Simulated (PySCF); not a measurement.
# B₃Cl₂H₄N: core binding energies at several levels of theory, part 2 of 4

PySCF 2.14.0. Atoms count from 0. Earlier steps stand in the parts before.

**5. Core holes by ΔSCF: PBE0, X2C**

Job settings and geometry (Å):

```
{"job": {"kind": "xps", "xc": "PBE0"}, "charge": 0, "multiplicity": 1}
B     -0.156960     1.763748     0.398501
N      0.512444     0.586383    -0.022618
B      1.919190     0.454855    -0.192127
B      2.981753     1.741975     0.104533
Cl     3.439476     2.851460    -1.175546
Cl     3.725982     1.945458     1.681253
H     -1.359291     1.767588     0.513593
H      0.502879     2.748102     0.634131
H     -0.059499    -0.230580    -0.217055
H      2.349789    -0.618523    -0.558502
```

With the program's defaults for keys left out, this is: delta-SCF UKS PBE0, pcX-2 on the ionised atom, pcseg-1 elsewhere, spin-free X2C.

Log:

```text
ground state, core basis on atom 0 (B), 143 functions
  cycle   1  E = -1054.24328982  |g| = 3.23e-01
  cycle   2  E = -1054.23422770  |g| = 3.93e-01
  cycle   3  E = -1054.27266965  |g| = 5.68e-02
  cycle   4  E = -1054.27350225  |g| = 1.45e-02
  cycle   5  E = -1054.27355090  |g| = 5.31e-03
  cycle   6  E = -1054.27355745  |g| = 1.27e-03
  cycle   7  E = -1054.27355758  |g| = 1.19e-04
  E(ground) = -1054.27332820 Eh
hole in B 1s of atom 0
  cycle   1  E = -1046.65483014  |g| = 1.16e+00
  cycle   2  E = -1045.00349120  |g| = 1.71e+00
  cycle   3  E = -1046.88117928  |g| = 5.07e-01
  cycle   4  E = -1047.04523097  |g| = 1.77e-01
  cycle   5  E = -1047.05502941  |g| = 1.45e-01
  cycle   6  E = -1047.06455753  |g| = 2.73e-02
  cycle   7  E = -1047.06502245  |g| = 1.37e-02
  cycle   8  E = -1047.06517835  |g| = 5.79e-03
  cycle   9  E = -1047.06526004  |g| = 3.26e-03
  cycle  10  E = -1047.06531040  |g| = 2.35e-03
  cycle  11  E = -1047.06532344  |g| = 5.20e-04
  cycle  12  E = -1047.06532558  |g| = 1.54e-04
  E(ion) = -1047.06518776 Eh   <S^2> = 0.8021   hole on atom = 1.000   binding energy = 196.143 eV
ground state, core basis on atom 1 (N), 143 functions
  cycle   1  E = -1054.28947524  |g| = 7.29e-02
  cycle   2  E = -1054.28941274  |g| = 2.41e-02
  cycle   3  E = -1054.28936508  |g| = 2.89e-02
  cycle   4  E = -1054.28953523  |g| = 7.94e-04
  cycle   5  E = -1054.28953717  |g| = 1.54e-04
  E(ground) = -1054.28948407 Eh
hole in N 1s of atom 1
  cycle   1  E = -1038.69996148  |g| = 1.87e+00
  cycle   2  E = -1038.36786208  |g| = 1.87e+00
  cycle   3  E = -1039.37735870  |g| = 2.65e-01
  cycle   4  E = -1039.40009916  |g| = 5.24e-02
  cycle   5  E = -1039.40111200  |g| = 2.65e-02
  cycle   6  E = -1039.40151655  |g| = 4.02e-03
  cycle   7  E = -1039.40152695  |g| = 1.51e-03
  cycle   8  E = -1039.40152835  |g| = 4.47e-04
  E(ion) = -1039.40147489 Eh   <S^2> = 0.7605   hole on atom = 1.000   binding energy = 405.123 eV
ground state, core basis on atom 2 (B), 143 functions
  cycle   1  E = -1054.27310614  |g| = 5.10e-02
  cycle   2  E = -1054.27293831  |g| = 3.80e-02
  cycle   3  E = -1054.27316220  |g| = 1.97e-02
  cycle   4  E = -1054.27324645  |g| = 1.10e-03
  cycle   5  E = -1054.27325086  |g| = 1.28e-04
  E(ground) = -1054.27327900 Eh
hole in B 1s of atom 2
  cycle   1  E = -1046.65565477  |g| = 1.17e+00
  cycle   2  E = -1044.90307765  |g| = 1.83e+00
  cycle   3  E = -1046.91585349  |g| = 4.86e-01
  cycle   4  E = -1047.05056246  |g| = 2.20e-01
  cycle   5  E = -1047.06858080  |g| = 1.13e-01
  cycle   6  E = -1047.07423081  |g| = 2.75e-02
  cycle   7  E = -1047.07461345  |g| = 1.10e-02
  cycle   8  E = -1047.07470959  |g| = 3.57e-03
  cycle   9  E = -1047.07474744  |g| = 2.23e-03
  cycle  10  E = -1047.07477420  |g| = 5.76e-04
  cycle  11  E = -1047.07477565  |g| = 1.55e-04
  E(ion) = -1047.07483473 Eh   <S^2> = 0.7871   hole on atom = 1.000   binding energy = 195.880 eV
ground state, core basis on atom 3 (B), 143 functions
  cycle   1  E = -1054.27614807  |g| = 5.01e-02
  cycle   2  E = -1054.27601644  |g| = 3.23e-02
  cycle   3  E = -1054.27622241  |g| = 1.84e-02
  cycle   4  E = -1054.27632245  |g| = 1.27e-03
  cycle   5  E = -1054.27632283  |g| = 3.07e-04
  E(ground) = -1054.27633198 Eh
hole in B 1s of atom 3
  cycle   1  E = -1046.58765277  |g| = 1.17e+00
  cycle   2  E = -1044.18119189  |g| = 2.12e+00
  cycle   3  E = -1046.89113635  |g| = 4.16e-01
  cycle   4  E = -1047.00395267  |g| = 1.31e-01
  cycle   5  E = -1047.01196708  |g| = 6.20e-02
  cycle   6  E = -1047.01373996  |g| = 2.35e-02
  cycle   7  E = -1047.01399069  |g| = 5.65e-03
  cycle   8  E = -1047.01402116  |g| = 2.23e-03
  cycle   9  E = -1047.01403331  |g| = 1.24e-03
  cycle  10  E = -1047.01403832  |g| = 6.06e-04
  cycle  11  E = -1047.01403960  |g| = 1.64e-04
  E(ion) = -1047.01404368 Eh   <S^2> = 0.7815   hole on atom = 1.000   binding energy = 197.617 eV
ground state, core basis on atom 4 (Cl), 154 functions
  cycle   1  E = -1054.46507255  |g| = 3.24e-01
  cycle   2  E = -1054.46520199  |g| = 3.11e-02
  cycle   3  E = -1054.46521188  |g| = 1.86e-02
  cycle   4  E = -1054.46526189  |g| = 4.60e-03
  cycle   5  E = -1054.46526688  |g| = 7.02e-04
  cycle   6  E = -1054.46526617  |g| = 1.35e-04
  E(ground) = -1054.46501784 Eh
hole in Cl 1s of atom 4
  cycle   1  E = -949.36450487  |g| = 5.51e+00
  cycle   2  E = -949.99317650  |g| = 2.00e+00
  cycle   3  E = -950.45580415  |g| = 5.86e-01
  cycle   4  E = -950.58114017  |g| = 2.27e-01
  cycle   5  E = -950.60917013  |g| = 8.65e-02
  cycle   6  E = -950.61316445  |g| = 1.39e-02
  cycle   7  E = -950.61326341  |g| = 4.93e-03
  cycle   8  E = -950.61327443  |g| = 1.83e-03
  cycle   9  E = -950.61327679  |g| = 2.28e-04
  E(ion) = -950.61297400 Eh   <S^2> = 0.7512   hole on atom = 1.000   binding energy = 2825.958 eV
hole in Cl 2p of atom 4
  cycle   1  E = -1046.41553904  |g| = 1.66e+00
  cycle   2  E = -1046.53113495  |g| = 1.12e+00
  cycle   3  E = -1046.84850418  |g| = 2.11e-01
  cycle   4  E = -1046.86894174  |g| = 1.19e-01
  cycle   5  E = -1046.87722488  |g| = 2.98e-02
  cycle   6  E = -1046.87767395  |g| = 5.21e-03
  cycle   7  E = -1046.87768533  |g| = 1.87e-03
  cycle   8  E = -1046.87768599  |g| = 7.69e-04
  cycle   9  E = -1046.87768706  |g| = 1.43e-04
  E(ion) = -1046.87741260 Eh   <S^2> = 0.7523   hole on atom = 1.001   binding energy = 206.469 eV
  2p3/2 = 205.836 eV   2p1/2 = 207.481 eV
```

It took 32 s on 1 thread of Arm Neoverse V2, shared host; peak memory 0.7 GiB.

The holes in one table. −ε is the ground-state orbital energy:

| hole | stands for | environment | ΔSCF (eV; 2p as the shell's mean) | −ε (eV) | ⟨S²⟩ |
| --- | --- | --- | --- | --- | --- |
| B1s on B0 | B0 | boron bonded to N, 2 H | 196.14 | 185.2 | 0.802 |
| N1s on N1 | N1 | nitrogen bonded to 2 B, H | 405.12 | 392.3 | 0.761 |
| B1s on B2 | B2 | boron bonded to B, N, H | 195.88 | 185.2 | 0.787 |
| B1s on B3 | B3 | boron bonded to B, 2 Cl | 197.62 | 187.1 | 0.782 |
| Cl1s on Cl4 | Cl4, Cl5 | chlorine bonded to B | 2825.96 | 2777.4 | 0.751 |
| Cl2p on Cl4 | Cl4, Cl5 | chlorine bonded to B | 206.38 | 197.9 | 0.752 |

Each hole run stands for the others of its class of like atoms.

With the spin-orbit splitting: Cl4 2p3/2 205.84, 2p1/2 207.48 eV. The table gives each 2p level as the mean over the whole 2p shell (two parts 2p3/2, one part 2p1/2), which differs a little from the single hole in the log.

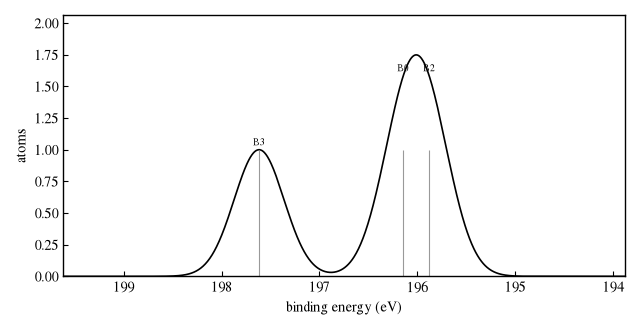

The B1s photoelectron lines, weighted by the number of atoms. Lines are broadened to a width of 0.60 eV (Gaussian).

**6. Core-electron binding energies: PBE, X2C**

Settings changed since step 5:

```diff
@@ -1,2 +1,2 @@
-{"job": {"kind": "xps", "xc": "PBE0"}, "charge": 0, "multiplicity": 1}
+{"job": {"kind": "xps", "xc": "PBE"}, "charge": 0, "multiplicity": 1}
 B     -0.156960     1.763748     0.398501
```

With the program's defaults for keys left out, this is: delta-SCF UKS PBE, pcX-2 on the ionised atom, pcseg-1 elsewhere, spin-free X2C.

Log:

```text
ground state, core basis on atom 0 (B), 143 functions
  cycle   1  E = -1054.14394123  |g| = 3.68e-01
  cycle   2  E = -1054.10439781  |g| = 5.67e-01
  cycle   3  E = -1054.17866748  |g| = 1.31e-01
  cycle   4  E = -1054.18314156  |g| = 1.66e-02
  cycle   5  E = -1054.18321160  |g| = 5.18e-03
  cycle   6  E = -1054.18321885  |g| = 2.93e-03
  cycle   7  E = -1054.18322163  |g| = 3.75e-04
  E(ground) = -1054.18287805 Eh
hole in B 1s of atom 0
  cycle   1  E = -1046.57633866  |g| = 1.17e+00
  cycle   2  E = -1044.37847132  |g| = 2.01e+00
  cycle   3  E = -1046.79506080  |g| = 5.34e-01
  cycle   4  E = -1046.93417554  |g| = 3.44e-01
  cycle   5  E = -1046.96031390  |g| = 2.54e-01
  cycle   6  E = -1046.99205087  |g| = 4.50e-02
  cycle   7  E = -1046.99293478  |g| = 2.92e-02
  cycle   8  E = -1046.99345664  |g| = 1.42e-02
  cycle   9  E = -1046.99360497  |g| = 6.55e-03
  cycle  10  E = -1046.99363766  |g| = 2.78e-03
  cycle  11  E = -1046.99364553  |g| = 1.91e-03
  cycle  12  E = -1046.99364974  |g| = 5.39e-04
  cycle  13  E = -1046.99364933  |g| = 1.48e-04
  E(ion) = -1046.99342015 Eh   <S^2> = 0.8309   hole on atom = 1.000   binding energy = 195.635 eV
ground state, core basis on atom 1 (N), 143 functions
  cycle   1  E = -1054.19834798  |g| = 9.17e-02
  cycle   2  E = -1054.19799721  |g| = 4.63e-02
  cycle   3  E = -1054.19760682  |g| = 6.36e-02
  cycle   4  E = -1054.19846434  |g| = 3.66e-03
  cycle   5  E = -1054.19846702  |g| = 5.32e-04
  cycle   6  E = -1054.19846864  |g| = 1.62e-04
  E(ground) = -1054.19835669 Eh
hole in N 1s of atom 1
  cycle   1  E = -1038.61903117  |g| = 1.88e+00
  cycle   2  E = -1035.92326163  |g| = 2.82e+00
  cycle   3  E = -1039.10908778  |g| = 5.43e-01
  cycle   4  E = -1039.13984891  |g| = 5.21e-01
  cycle   5  E = -1039.30249263  |g| = 1.79e-01
  cycle   6  E = -1039.32034752  |g| = 5.23e-02
  cycle   7  E = -1039.32187652  |g| = 1.53e-02
  cycle   8  E = -1039.32200667  |g| = 2.71e-03
  cycle   9  E = -1039.32201089  |g| = 8.77e-04
  cycle  10  E = -1039.32201089  |g| = 5.90e-04
  cycle  11  E = -1039.32201109  |g| = 1.32e-04
  E(ion) = -1039.32188965 Eh   <S^2> = 0.7587   hole on atom = 1.000   binding energy = 404.809 eV
ground state, core basis on atom 2 (B), 143 functions
  cycle   1  E = -1054.18256357  |g| = 6.14e-02
  cycle   2  E = -1054.18202101  |g| = 5.69e-02
  cycle   3  E = -1054.18241338  |g| = 3.76e-02
  cycle   4  E = -1054.18273066  |g| = 3.32e-03
  cycle   5  E = -1054.18273141  |g| = 4.90e-04
  E(ground) = -1054.18271507 Eh
hole in B 1s of atom 2
  cycle   1  E = -1046.57754915  |g| = 1.18e+00
  cycle   2  E = -1044.06980936  |g| = 2.22e+00
  cycle   3  E = -1046.79858321  |g| = 5.50e-01
  cycle   4  E = -1046.90184416  |g| = 4.50e-01
  cycle   5  E = -1046.99174749  |g| = 1.56e-01
  cycle   6  E = -1047.00179844  |g| = 5.73e-02
  cycle   7  E = -1047.00339171  |g| = 1.82e-02
  cycle   8  E = -1047.00359307  |g| = 3.13e-03
  cycle   9  E = -1047.00360073  |g| = 1.34e-03
  cycle  10  E = -1047.00360262  |g| = 6.66e-04
  cycle  11  E = -1047.00360558  |g| = 4.61e-04
  E(ion) = -1047.00362319 Eh   <S^2> = 0.7835   hole on atom = 1.000   binding energy = 195.353 eV
ground state, core basis on atom 3 (B), 143 functions
  cycle   1  E = -1054.18432834  |g| = 6.19e-02
  cycle   2  E = -1054.18364060  |g| = 5.57e-02
  cycle   3  E = -1054.18421918  |g| = 3.50e-02
  cycle   4  E = -1054.18458309  |g| = 3.29e-03
  cycle   5  E = -1054.18458736  |g| = 9.58e-04
  cycle   6  E = -1054.18458506  |g| = 2.05e-04
  E(ground) = -1054.18454846 Eh
hole in B 1s of atom 3
  cycle   1  E = -1046.51431369  |g| = 1.18e+00
  cycle   2  E = -1043.21818092  |g| = 2.53e+00
  cycle   3  E = -1046.81824927  |g| = 4.20e-01
  cycle   4  E = -1046.87610681  |g| = 3.31e-01
  cycle   5  E = -1046.93858786  |g| = 1.29e-01
  cycle   6  E = -1046.94649161  |g| = 4.47e-02
  cycle   7  E = -1046.94736541  |g| = 1.48e-02
  cycle   8  E = -1046.94751307  |g| = 2.51e-03
  cycle   9  E = -1046.94751793  |g| = 9.57e-04
  cycle  10  E = -1046.94751776  |g| = 7.92e-04
  cycle  11  E = -1046.94751710  |g| = 3.26e-04
  E(ion) = -1046.94748357 Eh   <S^2> = 0.7792   hole on atom = 1.000   binding energy = 196.931 eV
ground state, core basis on atom 4 (Cl), 154 functions
  cycle   1  E = -1054.37566944  |g| = 4.13e-01
  cycle   2  E = -1054.37578866  |g| = 4.86e-02
  cycle   3  E = -1054.37565036  |g| = 4.08e-02
  cycle   4  E = -1054.37591492  |g| = 1.38e-02
  cycle   5  E = -1054.37597779  |g| = 2.43e-03
  cycle   6  E = -1054.37598112  |g| = 6.73e-04
  cycle   7  E = -1054.37597996  |g| = 1.46e-04
  E(ground) = -1054.37564155 Eh
hole in Cl 1s of atom 4
  cycle   1  E = -949.32002521  |g| = 5.56e+00
  cycle   2  E = -949.05021720  |g| = 2.60e+00
  cycle   3  E = -949.43997895  |g| = 1.41e+00
  cycle   4  E = -950.50612301  |g| = 3.50e-01
  cycle   5  E = -950.55550778  |g| = 2.14e-01
  cycle   6  E = -950.57666869  |g| = 8.07e-02
  cycle   7  E = -950.57940093  |g| = 2.85e-02
  cycle   8  E = -950.57987766  |g| = 6.48e-03
  cycle   9  E = -950.57990020  |g| = 2.28e-03
  cycle  10  E = -950.57990176  |g| = 3.92e-04
  E(ion) = -950.57949504 Eh   <S^2> = 0.7509   hole on atom = 1.000   binding energy = 2824.437 eV
hole in Cl 2p of atom 4
  cycle   1  E = -1046.33882578  |g| = 1.67e+00
  cycle   2  E = -1045.77003601  |g| = 1.66e+00
  cycle   3  E = -1046.61025213  |g| = 5.19e-01
  cycle   4  E = -1046.75226495  |g| = 2.98e-01
  cycle   5  E = -1046.79934710  |g| = 1.08e-01
  cycle   6  E = -1046.80529249  |g| = 3.01e-02
  cycle   7  E = -1046.80573260  |g| = 1.33e-02
  cycle   8  E = -1046.80582014  |g| = 4.61e-03
  cycle   9  E = -1046.80582935  |g| = 1.09e-03
  cycle  10  E = -1046.80582948  |g| = 1.86e-04
  E(ion) = -1046.80545938 Eh   <S^2> = 0.7514   hole on atom = 1.001   binding energy = 205.995 eV
  2p3/2 = 205.339 eV   2p1/2 = 206.999 eV
```

Wall time 16 s (1 thread of Arm Neoverse V2, shared host); peak memory 0.63 GiB.

The holes in one table. −ε is the ground-state orbital energy:

| hole | stands for | environment | ΔSCF (eV; 2p as the shell's mean) | −ε (eV) | ⟨S²⟩ |
| --- | --- | --- | --- | --- | --- |
| B1s on B0 | B0 | boron bonded to N, 2 H | 195.64 | 177.6 | 0.831 |
| N1s on N1 | N1 | nitrogen bonded to 2 B, H | 404.81 | 381.5 | 0.759 |
| B1s on B2 | B2 | boron bonded to B, N, H | 195.35 | 177.6 | 0.784 |
| B1s on B3 | B3 | boron bonded to B, 2 Cl | 196.93 | 179.4 | 0.779 |
| Cl1s on Cl4 | Cl4, Cl5 | chlorine bonded to B | 2824.44 | 2748.8 | 0.751 |
| Cl2p on Cl4 | Cl4, Cl5 | chlorine bonded to B | 205.89 | 190.6 | 0.751 |

Each hole run stands for the others of its class of like atoms.

With the spin-orbit splitting: Cl4 2p3/2 205.34, 2p1/2 207.00 eV. The table gives each 2p level as the mean over the whole 2p shell (two parts 2p3/2, one part 2p1/2), which differs a little from the single hole in the log.

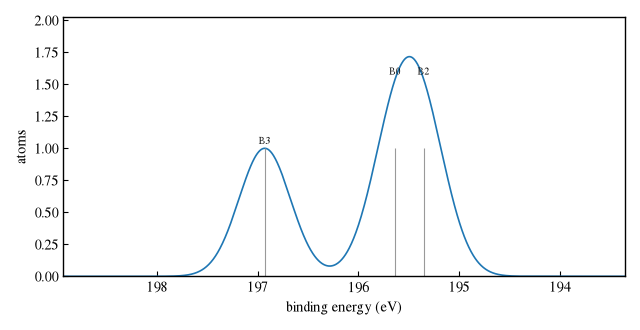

The B1s photoelectron lines, weighted by the number of atoms. Lines are broadened to a width of 0.60 eV (Gaussian).

**7. X-ray photoelectron lines: HF, X2C**

Settings changed since step 6:

```diff
@@ -1,2 +1,2 @@
-{"job": {"kind": "xps", "xc": "PBE"}, "charge": 0, "multiplicity": 1}
+{"job": {"kind": "xps", "xc": "HF"}, "charge": 0, "multiplicity": 1}
 B     -0.156960     1.763748     0.398501
```

Method: delta-SCF UKS HF, pcX-2 on the ionised atom, pcseg-1 elsewhere, spin-free X2C.

Log:

```text
ground state, core basis on atom 0 (B), 143 functions
  cycle   1  E = -1052.35099907  |g| = 4.90e-01
  cycle   2  E = -1052.43327037  |g| = 2.19e-01
  cycle   3  E = -1052.44825389  |g| = 5.86e-02
  cycle   4  E = -1052.44991272  |g| = 8.41e-03
  cycle   5  E = -1052.44995821  |g| = 3.29e-03
  cycle   6  E = -1052.44996411  |g| = 1.32e-03
  cycle   7  E = -1052.44996525  |g| = 3.42e-04
  E(ground) = -1052.44996525 Eh
hole in B 1s of atom 0
  cycle   1  E = -1044.82427309  |g| = 1.14e+00
  cycle   2  E = -1045.12769209  |g| = 4.58e-01
  cycle   3  E = -1045.21073342  |g| = 1.37e-01
  cycle   4  E = -1045.21872580  |g| = 3.76e-02
  cycle   5  E = -1045.21965477  |g| = 1.50e-02
  cycle   6  E = -1045.22020934  |g| = 1.14e-02
  cycle   7  E = -1045.22089229  |g| = 8.78e-03
  cycle   8  E = -1045.22141851  |g| = 7.72e-03
  cycle   9  E = -1045.22215336  |g| = 6.22e-03
  cycle  10  E = -1045.22288460  |g| = 5.15e-03
  cycle  11  E = -1045.22288391  |g| = 2.36e-03
  cycle  12  E = -1045.22292770  |g| = 2.05e-03
  cycle  13  E = -1045.22293199  |g| = 3.46e-04
  E(ion) = -1045.22293199 Eh   <S^2> = 0.9900   hole on atom = 1.000   binding energy = 196.658 eV
ground state, core basis on atom 1 (N), 143 functions
  cycle   1  E = -1052.46760595  |g| = 2.90e-02
  cycle   2  E = -1052.46766992  |g| = 4.18e-03
  cycle   3  E = -1052.46767331  |g| = 2.51e-03
  cycle   4  E = -1052.46767451  |g| = 3.01e-04
  E(ground) = -1052.46767451 Eh
hole in N 1s of atom 1
  cycle   1  E = -1036.88128582  |g| = 1.85e+00
  cycle   2  E = -1037.31096685  |g| = 1.01e+00
  cycle   3  E = -1037.57580928  |g| = 1.04e-01
  cycle   4  E = -1037.57966047  |g| = 2.08e-02
  cycle   5  E = -1037.58018763  |g| = 1.04e-02
  cycle   6  E = -1037.58035206  |g| = 4.24e-03
  cycle   7  E = -1037.58037592  |g| = 1.60e-03
  cycle   8  E = -1037.58037975  |g| = 4.22e-04
  E(ion) = -1037.58037975 Eh   <S^2> = 0.7750   hole on atom = 1.000   binding energy = 405.104 eV
ground state, core basis on atom 2 (B), 143 functions
  cycle   1  E = -1052.45000749  |g| = 2.76e-02
  cycle   2  E = -1052.45009743  |g| = 9.91e-03
  cycle   3  E = -1052.45011633  |g| = 3.37e-03
  cycle   4  E = -1052.45011884  |g| = 3.26e-04
  E(ground) = -1052.45011884 Eh
hole in B 1s of atom 2
  cycle   1  E = -1044.82693827  |g| = 1.15e+00
  cycle   2  E = -1045.11499098  |g| = 5.03e-01
  cycle   3  E = -1045.22067922  |g| = 1.45e-01
  cycle   4  E = -1045.23017425  |g| = 3.79e-02
  cycle   5  E = -1045.23112549  |g| = 1.46e-02
  cycle   6  E = -1045.23159530  |g| = 1.02e-02
  cycle   7  E = -1045.23202811  |g| = 7.69e-03
  cycle   8  E = -1045.23236382  |g| = 6.45e-03
  cycle   9  E = -1045.23267874  |g| = 5.30e-03
  cycle  10  E = -1045.23309236  |g| = 3.42e-03
  cycle  11  E = -1045.23323140  |g| = 1.67e-03
  cycle  12  E = -1045.23324418  |g| = 5.44e-04
  cycle  13  E = -1045.23324700  |g| = 3.78e-04
  E(ion) = -1045.23324700 Eh   <S^2> = 0.9114   hole on atom = 1.000   binding energy = 196.381 eV
ground state, core basis on atom 3 (B), 143 functions
  cycle   1  E = -1052.45470846  |g| = 3.05e-02
  cycle   2  E = -1052.45487255  |g| = 7.66e-03
  cycle   3  E = -1052.45488771  |g| = 3.28e-03
  cycle   4  E = -1052.45489104  |g| = 4.35e-04
  E(ground) = -1052.45489104 Eh
hole in B 1s of atom 3
  cycle   1  E = -1044.74885713  |g| = 1.15e+00
  cycle   2  E = -1044.90292816  |g| = 7.38e-01
  cycle   3  E = -1045.14164416  |g| = 1.85e-01
  cycle   4  E = -1045.15970121  |g| = 2.42e-02
  cycle   5  E = -1045.16059704  |g| = 1.36e-02
  cycle   6  E = -1045.16100484  |g| = 7.92e-03
  cycle   7  E = -1045.16116674  |g| = 4.39e-03
  cycle   8  E = -1045.16123194  |g| = 2.14e-03
  cycle   9  E = -1045.16124998  |g| = 1.08e-03
  cycle  10  E = -1045.16125506  |g| = 4.99e-04
  E(ion) = -1045.16125506 Eh   <S^2> = 0.7942   hole on atom = 1.000   binding energy = 198.470 eV
ground state, core basis on atom 4 (Cl), 154 functions
  cycle   1  E = -1052.64088315  |g| = 1.15e-01
  cycle   2  E = -1052.64107547  |g| = 9.79e-03
  cycle   3  E = -1052.64108444  |g| = 2.53e-03
  cycle   4  E = -1052.64108568  |g| = 6.89e-04
  cycle   5  E = -1052.64108595  |g| = 2.57e-04
  E(ground) = -1052.64108595 Eh
hole in Cl 1s of atom 4
  cycle   1  E = -947.42205330  |g| = 5.42e+00
  cycle   2  E = -948.52199976  |g| = 1.14e+00
  cycle   3  E = -948.63618532  |g| = 1.04e-01
  cycle   4  E = -948.63832381  |g| = 1.38e-02
  cycle   5  E = -948.63841199  |g| = 3.46e-03
  cycle   6  E = -948.63842398  |g| = 1.36e-03
  cycle   7  E = -948.63842618  |g| = 5.91e-04
  cycle   8  E = -948.63842664  |g| = 2.25e-04
  E(ion) = -948.63842664 Eh   <S^2> = 0.7527   hole on atom = 1.000   binding energy = 2830.057 eV
hole in Cl 2p of atom 4
  cycle   1  E = -1044.60248673  |g| = 1.63e+00
  cycle   2  E = -1045.00451278  |g| = 5.52e-01
  cycle   3  E = -1045.05093021  |g| = 2.92e-02
  cycle   4  E = -1045.05146257  |g| = 1.01e-02
  cycle   5  E = -1045.05156301  |g| = 4.84e-03
  cycle   6  E = -1045.05159546  |g| = 2.13e-03
  cycle   7  E = -1045.05160208  |g| = 8.69e-04
  cycle   8  E = -1045.05160335  |g| = 3.30e-04
  E(ion) = -1045.05160335 Eh   <S^2> = 0.7582   hole on atom = 1.001   binding energy = 206.520 eV
  2p3/2 = 205.966 eV   2p1/2 = 207.572 eV
```

It took 20 s on 1 thread of Arm Neoverse V2, shared host; peak memory 0.64 GiB.

Binding energies by hole, beside the orbital energy of the ground state; the difference holds orbital relaxation and, for a density functional, its self-interaction error:

| hole | stands for | environment | ΔSCF (eV; 2p as the shell's mean) | −ε (eV) | ⟨S²⟩ |
| --- | --- | --- | --- | --- | --- |
| B1s on B0 | B0 | boron bonded to N, 2 H | 196.66 (doubtful) | 207.5 | 0.990 |
| N1s on N1 | N1 | nitrogen bonded to 2 B, H | 405.10 | 424.1 | 0.775 |
| B1s on B2 | B2 | boron bonded to B, N, H | 196.38 (doubtful) | 207.4 | 0.911 |
| B1s on B3 | B3 | boron bonded to B, 2 Cl | 198.47 | 209.7 | 0.794 |
| Cl1s on Cl4 | Cl4, Cl5 | chlorine bonded to B | 2830.06 | 2863.2 | 0.753 |
| Cl2p on Cl4 | Cl4, Cl5 | chlorine bonded to B | 206.50 | 218.7 | 0.758 |

Each hole run stands for the others of its class of like atoms.

Doubtful: the ion did not converge, its hole moved, or its ⟨S²⟩ is well above 0.75.

With the spin-orbit splitting: Cl4 2p3/2 205.97, 2p1/2 207.57 eV. The table gives each 2p level as the mean over the whole 2p shell (two parts 2p3/2, one part 2p1/2), which differs a little from the single hole in the log.

(Part 2 of 4 ends here.)
